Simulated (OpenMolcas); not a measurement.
## Single-point calculation of SiHCl2 (charge +1) (part 1 of 3)

The run: single-point calculation of SiHCl2, charge +1. Method and program: MRCI/STO-3G (OpenMolcas 26.06).

The geometry is that of the parent species in another charge or spin state. The geometry comes from this level: PBE0-D4/def2-TZVP.

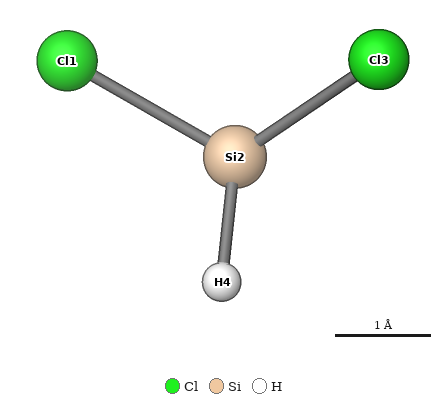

**Figure 1.** The structure as given in the input (ball-and-stick view, seen at a tilt; atoms are numbered from 1 in the order of the input).

## Input file
```
&GATEWAY
  BasLib=$CurrDir
  Coord=input.xyz
  Basis=STO-3G
  Group=NoSym

&SEWARD

&RASSCF
  FileOrb=$CurrDir/step2.RasOrb
  Spin=1
  Nactel=2 0 0
  Inactive=23
  Ras2=2
  OrbListing=Nothing
  OrbAppear=Compact

&MOTRA
  LumOrb
  Frozen=15

&GUGA
  Electrons=18
  Spin=1
  Inactive=8
  Active=2
  CIAll=1

&MRCI
  SDCI
```

## File input.xyz
```
4

Cl    -1.646600     0.177800     0.889400
Si     0.187600    -0.414200     0.200000
Cl     0.250900    -0.281300    -1.841700
H      1.208200     0.517700     0.752400
```

Hardware: 1 thread of Arm Neoverse V2, 24 GiB of memory available, shared host.

Launched with:
```bash
export MOLCAS_MEM=1860
pymolcas step5.input > step5.log
```

## Log
```
--- Start Module: gateway ---

                                              &GATEWAY

                       available to each process: 1.9 GB of memory, 1 thread

 Basis Set     1 Label: CL.STO-3G
 Basis set is read from library:.
 basistype.tbl is not found

 Basis Set     2 Label: SI.STO-3G
 Basis set is read from library:.
 basistype.tbl is not found

 Basis Set     3 Label: CL.STO-3G
 Basis set is read from library:.
 basistype.tbl is not found

 Basis Set     4 Label: H.STO-3G
 Basis set is read from library:.
 basistype.tbl is not found

++    Symmetry information:
      ---------------------

                    Character Table for C1

                             E
                    a        1  x, y, xy, Rz, z, xz, Ry, yz, Rx, I
--

++    Basis set information:
      ----------------------

      Basis set label: CL.STO-3G.........

      Electronic valence basis set:
      ------------------
      Associated Effective Charge  17.000000 au
      Associated Actual Charge     17.000000 au
      Nuclear Model: Point charge

      Shell  nPrim  nBasis  Cartesian Spherical Contaminant
         s       9       3        X
         p       6       2        X

      Basis set label: SI.STO-3G.........

      Electronic valence basis set:
      ------------------
      Associated Effective Charge  14.000000 au
      Associated Actual Charge     14.000000 au
      Nuclear Model: Point charge

      Shell  nPrim  nBasis  Cartesian Spherical Contaminant
         s       9       3        X
         p       6       2        X

      Basis set label: CL.STO-3G.........

      Electronic valence basis set:
      ------------------
      Associated Effective Charge  17.000000 au
      Associated Actual Charge     17.000000 au
      Nuclear Model: Point charge

      Shell  nPrim  nBasis  Cartesian Spherical Contaminant
         s       9       3        X
         p       6       2        X

      Basis set label: H.STO-3G.........

      Electronic valence basis set:
      ------------------
      Associated Effective Charge   1.000000 au
      Associated Actual Charge      1.000000 au
      Nuclear Model: Point charge

      Shell  nPrim  nBasis  Cartesian Spherical Contaminant
         s       3       1        X
--

++    Molecular structure info:
      -------------------------

                    ************************************************
                    **** Cartesian Coordinates / bohr, angstrom ****
                    ************************************************

     Center  Label                x              y              z                     x              y              z
        1      CL1             -3.111623       0.335993       1.680722             -1.646600       0.177800       0.889400
        2      SI2              0.354513      -0.782725       0.377945              0.187600      -0.414200       0.200000
        3      CL3              0.474132      -0.531580      -3.480309              0.250900      -0.281300      -1.841700
        4      H4               2.283167       0.978311       1.421830              1.208200       0.517700       0.752400

                    ***************************************
                    *    InterNuclear Distances / bohr    *
                    ***************************************

               1 CL1           2 SI2           3 CL3           4 H4
    1 CL1      0.000000
    2 SI2      3.868185        0.000000
    3 CL3      6.344018        3.868269        0.000000
    4 H4       5.439059        2.812588        5.439057        0.000000

                    *******************************************
                    *    InterNuclear Distances / angstrom    *
                    *******************************************

               1 CL1           2 SI2           3 CL3           4 H4
    1 CL1      0.000000
    2 SI2      2.046955        0.000000
    3 CL3      3.357110        2.047000        0.000000
    4 H4       2.878226        1.488357        2.878225        0.000000
--

            Nuclear Potential Energy            179.83722311 au

--- Stop Module: gateway /rc=_RC_ALL_IS_WELL_ ---

--- Start Module: seward ---

                                              &SEWARD

                       available to each process: 1.9 GB of memory, 1 thread

               SEWARD will generate:
                  Multipole Moment integrals up to order  2
                  Kinetic Energy integrals
                  Nuclear Attraction integrals (point charge)
                  One-Electron Hamiltonian integrals
                  Velocity integrals
                  Orbital angular momentum around ( -0.8088  -0.2805  -0.5148 )
                  Velocity quadrupole around ( -0.8088  -0.2805  -0.5148 )
                  Two-Electron Repulsion integrals

                   Integrals are discarded if absolute value <: 1.00E-14
                   Integral cutoff threshold is set to       <: 1.00E-16

            Nuclear Potential Energy            179.83722311 au

      Basis set specifications :
      Symmetry species         a
      Basis functions           28

--- Stop Module: seward /rc=_RC_ALL_IS_WELL_ ---

--- Start Module: rasscf ---

                                              &RASSCF

                       available to each process: 1.9 GB of memory, 1 thread

      Header of the ONEINT file:
      --------------------------

      OrdInt status: non-squared

      Cartesian coordinates in angstrom:
      -----------------------------------------------------
      No.  Label        X            Y            Z
      -----------------------------------------------------
       1   CL1       -1.64660000   0.17780000   0.88940000
       2   SI2        0.18760000  -0.41420000   0.20000000
       3   CL3        0.25090000  -0.28130000  -1.84170000
       4   H4         1.20820000   0.51770000   0.75240000
      -----------------------------------------------------
      Nuclear repulsion energy =  179.83722311

++    Wave function specifications:
      -----------------------------

      Number of closed shell electrons          46
      Number of electrons in active shells       2
      Max number of holes in RAS1 space          0
      Max nr of electrons in RAS3 space          0
      Number of inactive orbitals               23
      Number of active orbitals                  2
      Number of secondary orbitals               3
      Spin quantum number                      0.0
      State symmetry                             1
--

++    Orbital specifications:
      -----------------------

      Symmetry species                           1
                                                 a
      Frozen orbitals                            0
      Inactive orbitals                         23
      Active orbitals                            2
      RAS1 orbitals                              0
      RAS2 orbitals                              2
      RAS3 orbitals                              0
      Secondary orbitals                         3
      Deleted orbitals                           0
      Number of basis functions                 28
--

++    CI expansion specifications:
      ----------------------------

      Number of CSFs                             3
      Number of spin combinations                3
      Number of determinants                     4
      Number of root(s) required                 1
      Root chosen for geometry opt.              1
      CI root used                               1

      highest root included in the CI            1
      max. size of the explicit Hamiltonian      3
--

++    Optimization specifications:
      ----------------------------

      RASSCF algorithm: Conventional
      Maximum number of macro iterations       200
      Maximum number of SX iterations          100
      Threshold for RASSCF energy            1.000E-08
      Threshold for max MO rotation          1.000E-01
      Threshold for max BLB element          1.000E-04
      Level shift parameter                  5.000E-01
      Make Quasi-Newton update
--

      The MO-coefficients are taken from the file:
      step2.RasOrb
      Title: RASSCF average (pseudo-natural) orbitals

      Total molecular charge    1.00

      ************************************************************************************************************************
      *                                            Wave function control section                                             *
      ************************************************************************************************************************

                                         RASSCF iterations: Energy and convergence statistics
                                         ----------------------------------------------------

          iter iter root      energy       change     param      element    value   shift minimum  type update hh:mm:ss
 Nr of preliminary CI iterations:   1
      Total energies have been shifted. Add                -1000.00 au
        1   1    4    1  -195.13809379    0.00E+00   2.54E-05   20  26 1 -6.48E-06   0.02   0.00    SX    NO    0:00:00
        2   1    4    1  -195.13809379   -2.64E-10  -1.41E-05   23  26 1  1.97E-06   0.02   0.00    SX    NO    0:00:00
        3   1    3    1  -195.13809379   -5.53E-11   9.32E-06   20  26 1 -1.19E-06   0.02   0.00    SX    NO    0:00:00
        4   1    3    1  -195.13809379   -2.66E-11  -6.22E-06   23  26 1  7.36E-07   0.02   0.00    SX    NO    0:00:00
      Convergence after  4 iterations
        5   1    3    1  -195.13809379   -1.46E-11  -6.22E-06   21  25 1 -5.75E-07   0.02   0.00    SX    NO    0:00:00

      ************************************************************************************************************************
                                                      Wave function printout:
                       occupation of active orbitals, and spin coupling of open shells (u,d: Spin up or down)
      ************************************************************************************************************************

      Note: transformation to natural orbitals
      has been made, which may change the order of the CSFs.

      printout of CI-coefficients larger than  0.05 for root  1
      energy=   -1195.138094
      conf/sym  11     Coeff  Weight
             1  20   0.98881 0.97775
             3  02  -0.14916 0.02225

      Natural orbitals and occupation numbers for root  1
      sym 1:   1.955500   0.044500

      ************************************************************************************************************************
      *                                                    Final results                                                     *
      ************************************************************************************************************************

++    Final optimization conditions:
      ------------------------------

      Average CI energy                           -1195.13809379
      RASSCF energy for state  1                  -1195.13809379
      Super-CI energy                                -0.00000000
      RASSCF energy change                           -0.00000000
      Max change in MO coefficients               5.049E-06
      Max non-diagonal density matrix element    -6.217E-06
      Maximum BLB matrix element                 -5.753E-07
      (orbital pair  21,  25 in symmetry   1)
      Norm of electronic gradient            1.270E-06
--

      Final state energy(ies):
      ------------------------

::    RASSCF root number  1 Total energy:  -1195.13809379
      Von Neumann Entropy (Root   1) =  0.15389

      Mulliken population analysis for root number:  1
      -----------------------------------------------

++    Molecular charges:
      ------------------

      Mulliken charges per centre
      ---------------------------

                CL1     SI2     CL3     H4
      Total   17.1084 12.9010 17.0404  0.9502

      N-E     -0.1084  1.0990 -0.0404  0.0498

      Total electronic charge=   48.000000

      Total            charge=    1.000000
--

      Expectation values of various properties for root number:  1
      -----------------------------------------------------------

++    Molecular properties:
      ---------------------

      Charge (e):
                      =    1.0000
      Dipole Moment (debye):
      Origin of the operator (angstrom)=   -0.4280   -0.1485   -0.2724
                   X=  4.0579E+00               Y= -2.1012E+00               Z=  2.5062E+00           Total=  5.2118E+00
      Center of Charge (angstrom)
                     X=    0.41682763               Y=   -0.58590379               Z=    0.24936967
      Quadrupole Moment (debye*angstrom):
      Origin of the operator (angstrom)=   -0.4280   -0.1485   -0.2724
                  XX= -3.0810E+01              XY= -1.1539E+00              XZ=  2.9116E+00              YY= -3.0014E+01
                  YZ= -1.9248E+00              ZZ= -3.1554E+01
      In traceless form (debye*angstrom)
                  XX= -2.5966E-02              XY= -1.7308E+00              XZ=  4.3674E+00              YY=  1.1673E+00
                  YZ= -2.8871E+00              ZZ= -1.1413E+00
--

      Average orbitals are written to the RASORB file
      Natural orbitals for root   1 are written to the RASORB.1 file
      Spin density orbitals for root   1 are written to the SPDORB.1 file

--- Stop Module: rasscf /rc=_RC_ALL_IS_WELL_ ---

--- Start Module: motra ---

                                               &MOTRA

                       available to each process: 1.9 GB of memory, 1 thread

      *** WARNING: Default frozen orbitals is overwritten by user input.
      *** Default values:  12

      Header of the integral files:

      Header of MO coefficients source file:
      * RASSCF average (pseudo-natural) orbitals

      Cartesian coordinates in angstrom:
      -----------------------------------------------------
      No.  Label        X            Y            Z
      -----------------------------------------------------
       1   CL1       -1.64660000   0.17780000   0.88940000
       2   SI2        0.18760000  -0.41420000   0.20000000
       3   CL3        0.25090000  -0.28130000  -1.84170000
       4   H4         1.20820000   0.51770000   0.75240000
      -----------------------------------------------------
      Nuclear repulsion energy =  179.83722311

      Orbital specifications:
      -----------------------

      Symmetry species:              1
      Number of basis functions:    28
      Frozen orbitals:              15
      Deleted orbitals:              0
      Number of orbitals used:      13

       SYMMETRY  BASIS FUNCTIONS       ORBITALS      INTEGRALS   CPU(SEC)  I/O(SEC)
        1 1 1 1   28  28  28  28    13  13  13  13        4186       0.00      0.00

       TOTAL CPU TIME(SEC)    0.00TOTAL I/O TIME(SEC)    0.01

--- Stop Module: motra /rc=_RC_ALL_IS_WELL_ ---

--- Start Module: guga ---

                                               &GUGA

                       available to each process: 1.9 GB of memory, 1 thread

      ************************************************************************************************************************
      *                                                        Title:                                                        *
      *                                                 (No title was given)                                                 *
      ************************************************************************************************************************

      ALL SINGLE AND DOUBLE REPLACEMENTS

      NUMBER OF ELECTRONS IN CI        18
      TOTAL SPIN QUANTUM NUMBER      0.00

              ORBITALS PER SYMMETRY
                  1
      INACTIVE    8
      ACTIVE      2
      VALENCE     0
      CORE        0
      ONEOCC      0
  Number of vertices                  107                   91

      INTERNAL CONFIGURATIONS (FORMAL)

      NUMBER OF VALENCE STATES              55
      NUMBER OF DOUBLET COUPLED SINGLES    162
      NUMBER OF TRIPLET COUPLED DOUBLES    100
      NUMBER OF SINGLET COUPLED DOUBLES    125

      OCCUPATION OF REFERENCE STATES

      REF.STATE  ORB: 1   2
          1           0   2
          2           1   1
          3           2   0
      WAVE-FUNCTION SYMMETRY LABEL:  1

      INTERNAL CONFIGURATIONS (REAL)

      NUMBER OF VALENCE STATES              55
      NUMBER OF DOUBLET COUPLED SINGLES    162
      NUMBER OF TRIPLET COUPLED DOUBLES    100
      NUMBER OF SINGLET COUPLED DOUBLES    125

      COEFFICIENTS FOR DIAG     5311
      TIME FOR DIAG                0

      COEFFICIENTS FOR ABCI      990
      MAXIMUM NUMBER OF ELEMENTS   289
      TIME FOR ABCI                0

      COEFFICIENTS FOR IJKL    97675
      TIME FOR IJKL                0

      COEFFICIENTS FOR AIBJ    13951
      DIFFERENT TYPES      456      539     2352     2932      964     1276     5322
      TIME FOR AIBJ                0

      COEFFICIENTS FOR AIJK    49532
      TIME FOR AIJK                0

      COEFFICIENTS FOR IJ       4401

      COEFFICIENTS FOR AI       1378
      TIME FOR ONEEL               0
--- Stop Module: guga /rc=_RC_ALL_IS_WELL_ ---

--- Start Module: mrci ---

                                               &MRCI
```

The OpenMolcas run behind this (4 atoms in its input) took 1.7 s on one thread of Arm Neoverse V2. The machine was shared with other jobs.
